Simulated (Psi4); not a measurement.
## Single-point calculation of SiNH3Cl2

- system: SiNH3Cl2
- method: HF/def2-SVPD, RHF (Psi4 1.11)

The geometry comes from this level: PBE0-D4/def2-TZVP.

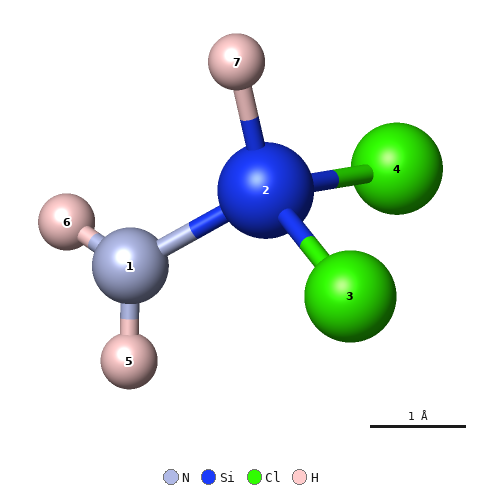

*The structure as given in the input (ball-and-stick view, seen at a tilt; atoms are numbered from 1 in the order of the input).*

Bond lengths as drawn: Cl–Si 2.04 to 2.06 Å, H–N 1.01 Å, H–Si 1.47 Å and N–Si 1.69 Å.

The input (run.py)
```python
import psi4

psi4.set_memory('1600 MB')
psi4.set_num_threads(1)
psi4.core.set_output_file('psi4.out', False)

geom = psi4.geometry("""
N     -0.051800     1.099600    -0.066300
Si     0.221700    -0.569500    -0.034800
Cl     0.681000    -1.079600     1.887200
Cl    -1.383000    -1.725700    -0.595200
H     -0.591000     1.544900     0.658900
H     -0.138200     1.580900    -0.947500
H      1.322600    -0.918600    -0.947800
symmetry c1
""")

psi4.set_options({
    'basis': 'def2-SVPD',
    'scf_type': 'df',
    'guess': 'modhuckel',
})

E = psi4.energy('hf', molecule=geom)
print(f'total energy {E:.8f} hartree = {E * 27.211386:.5f} eV')
```

Command:
```bash
python run.py
```

The program's output
```
=> Loading Basis Set <=

    Name: DEF2-SVPD
    Role: ORBITAL
    Keyword: BASIS

         ---------------------------------------------------------
                                   SCF
                              RHF Reference
                        1 Threads,   1525 MiB Core
         ---------------------------------------------------------

  ==> Geometry <==

    Molecular point group: c1
    Full point group: C1

    Geometry (in Angstrom), charge = 0, multiplicity = 1:

       Center              X                  Y                   Z               Mass
    ------------   -----------------  -----------------  -----------------  -----------------
         N            0.108916687167     1.938365790166    -0.431979920632    14.003074004430
         SI           0.382416687167     0.269265790166    -0.400479920632    27.976926534650
         CL           0.841716687167    -0.240834209834     1.521520079368    34.968852682000
         CL          -1.222283312833    -0.886934209834    -0.960879920632    34.968852682000
         H           -0.430283312833     2.383665790166     0.293220079368     1.007825032230
         H            0.022516687167     2.419665790166    -1.313179920632     1.007825032230
         H            1.483316687167    -0.079834209834    -1.313479920632     1.007825032230

  Running in c1 symmetry.

  Rotational constants: A =      0.14912  B =      0.08306  C =      0.05797 [cm^-1]
  Rotational constants: A =   4470.62806  B =   2490.00744  C =   1737.99678 [MHz]
  Nuclear repulsion =  277.955799446983349

  Charge       = 0
  Multiplicity = 1
  Electrons    = 58
  Nalpha       = 29
  Nbeta        = 29

  ==> Algorithm <==

  SCF Algorithm Type is DF.
  DIIS enabled.
  MOM disabled.
  Fractional occupation disabled.
  Guess Type is MODHUCKEL.
  Energy threshold   = 1.00e-06
  Density threshold  = 1.00e-06
  Integral threshold = 1.00e-12

  ==> Primary Basis <==

  Basis Set: DEF2-SVPD
    Blend: DEF2-SVPD
    Number of shells: 52
    Number of basis functions: 122
    Number of Cartesian functions: 130
    Spherical Harmonics?: true
    Max angular momentum: 2

   => Loading Basis Set <=

    Name: (DEF2-SVPD AUX)
    Role: JKFIT
    Keyword: DF_BASIS_SCF

  ==> Integral Setup <==

  DFHelper Memory: AOs need 0.062 GiB; user supplied 1.118 GiB.
  SCF_SUBTYPE=INCORE selected. In-core MEM_DF algorithm will be used.
  Using in-core AOs.

  ==> MemDFJK: Density-Fitted J/K Matrices <==

    J tasked:                   Yes
    K tasked:                   Yes
    wK tasked:                   No
    Memory [MiB]:              1144
    Algorithm:                 Core
    Schwarz Cutoff:           1E-12
    Mask sparsity (%):       1.1287
    Fitting Condition:        1E-10

   => Auxiliary Basis Set <=

  Basis Set: (DEF2-SVPD AUX)
    Blend: DEF2-UNIVERSAL-JKFIT
    Number of shells: 157
    Number of basis functions: 515
    Number of Cartesian functions: 618
    Spherical Harmonics?: true
    Max angular momentum: 4

  Minimum eigenvalue in the overlap matrix is 2.5177462925E-04.
  Reciprocal condition number of the overlap matrix is 3.0381663544E-05.
    Using symmetric orthogonalization.

  ==> Pre-Iterations <==

   -------------------------------------------------------
    Irrep   Nso     Nmo     Nalpha   Nbeta   Ndocc  Nsocc
   -------------------------------------------------------
     A        122     122      29      29      29       0
   -------------------------------------------------------
    Total     122     122      29      29      29       0
   -------------------------------------------------------

  ==> Iterations <==

                           Total Energy        Delta E     RMS |[F,P]|

   @DF-RHF iter   1: -1263.07107886097924   -1.26307e+03   1.43703e-02 ADIIS/DIIS
   @DF-RHF iter   2: -1263.79183301994226   -7.20754e-01   2.74982e-03 ADIIS/DIIS
   @DF-RHF iter   3: -1263.85313435696435   -6.13013e-02   1.18293e-03 ADIIS/DIIS
   @DF-RHF iter   4: -1263.86501548506180   -1.18811e-02   1.83651e-04 ADIIS/DIIS
   @DF-RHF iter   5: -1263.86563006765232   -6.14583e-04   7.05221e-05 DIIS
   @DF-RHF iter   6: -1263.86568764657864   -5.75789e-05   1.89552e-05 DIIS
   @DF-RHF iter   7: -1263.86569510016943   -7.45359e-06   6.15005e-06 DIIS
   @DF-RHF iter   8: -1263.86569585865709   -7.58488e-07   1.33830e-06 DIIS
   @DF-RHF iter   9: -1263.86569589934311   -4.06860e-08   2.72239e-07 DIIS
  Energy and wave function converged.

  ==> Post-Iterations <==

    Orbital Energies [Eh]
    ---------------------

    Doubly Occupied:

       1A   -104.806812     2A   -104.801644     3A    -68.859548
       4A    -15.570991     5A    -10.568702     6A    -10.563438
       7A     -8.043390     8A     -8.040843     9A     -8.040778
      10A     -8.038054    11A     -8.035605    12A     -8.035562
      13A     -6.216945    14A     -4.329126    15A     -4.328218
      16A     -4.327067    17A     -1.166964    18A     -1.112538
      19A     -1.091172    20A     -0.733140    21A     -0.694320
      22A     -0.603328    23A     -0.561452    24A     -0.552117
      25A     -0.491959    26A     -0.479682    27A     -0.463166
      28A     -0.460229    29A     -0.435094

    Virtual:

      30A      0.080848    31A      0.105804    32A      0.115384
      33A      0.118664    34A      0.139339    35A      0.145088
      36A      0.151886    37A      0.158851    38A      0.164275
      39A      0.175144    40A      0.194369    41A      0.201543
      42A      0.216717    43A      0.239581    44A      0.254902
      45A      0.274317    46A      0.291241    47A      0.295041
      48A      0.298738    49A      0.302079    50A      0.338287
      51A      0.349681    52A      0.373207    53A      0.384038
      54A      0.396205    55A      0.403335    56A      0.409662
      57A      0.417541    58A      0.428612    59A      0.439757
      60A      0.452854    61A      0.458186    62A      0.469051
      63A      0.500514    64A      0.509597    65A      0.511393
      66A      0.526696    67A      0.535354    68A      0.546792
      69A      0.575191    70A      0.611785    71A      0.637081
      72A      0.651982    73A      0.688042    74A      0.696232
      75A      0.737166    76A      0.807227    77A      0.820921
      78A      0.901885    79A      0.938511    80A      0.962513
      81A      0.978055    82A      0.998664    83A      1.087995
      84A      1.091290    85A      1.129069    86A      1.166961
      87A      1.205523    88A      1.233440    89A      1.237419
      90A      1.245169    91A      1.248541    92A      1.255351
      93A      1.277632    94A      1.315911    95A      1.335033
      96A      1.343238    97A      1.400549    98A      1.419520
      99A      1.439626   100A      1.472362   101A      1.497591
     102A      1.508345   103A      1.541296   104A      1.603453
     105A      1.743148   106A      1.776847   107A      1.856449
     108A      1.867376   109A      2.005301   110A      2.027972
     111A      2.058941   112A      2.075368   113A      2.169245
     114A      2.323999   115A      2.485669   116A      2.529670
     117A      2.618733   118A      2.978996   119A      2.988142
     120A      3.186081   121A      3.596605   122A      3.844020

    Final Occupation by Irrep:
              A
    DOCC [    29 ]
    NA   [    29 ]
    NB   [    29 ]

  @DF-RHF Final Energy: -1263.86569589934311

   => Energetics <=

    Nuclear Repulsion Energy =            277.9557994469833488
    One-Electron Energy =               -2300.7391105065471493
    Two-Electron Energy =                 758.9176151602207483
    Total Energy =                      -1263.8656958993431090

Computation Completed

Properties will be evaluated at   0.000000,   0.000000,   0.000000 [a0]

Properties computed using the SCF density matrix

 Multipole Moments:

 ------------------------------------------------------------------------------------
     Multipole            Electronic (a.u.)      Nuclear  (a.u.)        Total (a.u.)
 ------------------------------------------------------------------------------------

 L = 1.  Multiply by 2.5417464519 to convert [e a0] to [Debye]
 Dipole X            :         -1.3787447            1.3646995           -0.0140453
 Dipole Y            :         -4.5867163            5.4607715            0.8740552
 Dipole Z            :          2.2919651           -2.7082334           -0.4162683
 Magnitude           :                                                    0.9682195

 ------------------------------------------------------------------------------------

	total time  =          3 seconds =       0.05 minutes
```

Standard output
```
total energy -1263.86569590 hartree = -34391.53730 eV
```

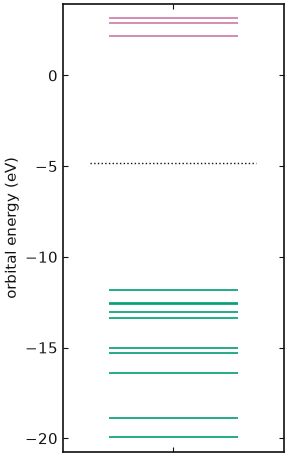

*Orbital energies near the frontier; the dotted line parts filled from empty levels, and levels within 0.02 eV of each other stand side by side.*

Highest filled −11.84 eV, lowest empty 2.20 eV, 14.04 eV apart.

Summary

```json
{"quantity": "outcome", "value": "converged"}
{"quantity": "total energy", "value": "−1263.865696 hartree"}
{"quantity": "basis functions", "value": "122"}
{"quantity": "HOMO", "value": "−11.84 eV"}
{"quantity": "LUMO", "value": "2.20 eV"}
{"quantity": "dipole moment", "value": "2.46 D"}
{"quantity": "hardware", "value": "1 thread of Intel Xeon @ 2.90GHz (Ice Lake), 64 GiB of memory available, shared host"}
{"quantity": "wall time", "value": "5.7 s"}
{"quantity": "peak memory", "value": "0.25 GiB"}
```
